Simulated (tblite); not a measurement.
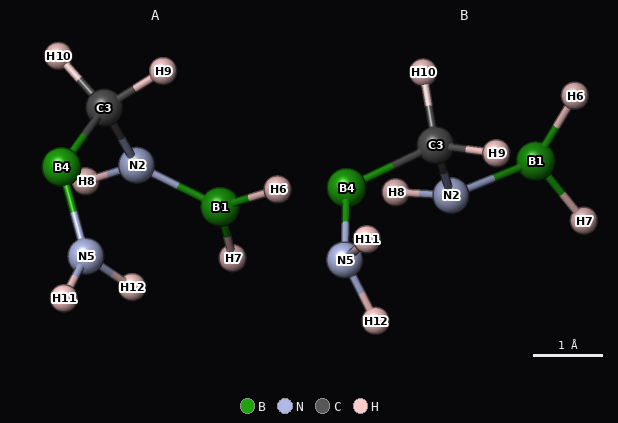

Two geometries of CH7B2N2 (multiplicity 2), drawn at one scale. One is the start of a relaxation, the other its converged end. A ball-and-stick model, seen from a free direction.

Level of theory: GFN2-xTB geometry optimisation, gas phase (tblite 0.8.0). 

Q: Which of the two is the end point?

A: Structure A is the relaxed one. The largest move after the best rigid fit is that of H6, 1.73 Å. By element the largest moves are H 1.73 Å, B 0.95 Å, N 0.85 Å, C 0.65 Å. Among the contacts that change: B1–N2 1.517 → 1.375 Å, B4–N5 1.498 → 1.369 Å, B1–H7 1.207 → 1.175 Å, N5–H11 1.032 → 1.007 Å. Bond angles that change, for instance: B1–N2–C3 110.8° → 127.3°, B4–N5–H11 115.0° → 126.2°, B1–N2–H8 110.7° → 120.5°. Groups turn about C3–B4 by about 70°. After 125 geometry steps the energy has fallen by 217.6 kJ/mol.

The GFN2-xTB geometry optimisation behind this (12 atoms in its input) took 0.49 s on one thread of Arm Neoverse V1, with a peak memory of 0.18 GiB. The host was shared, so the time is rough.
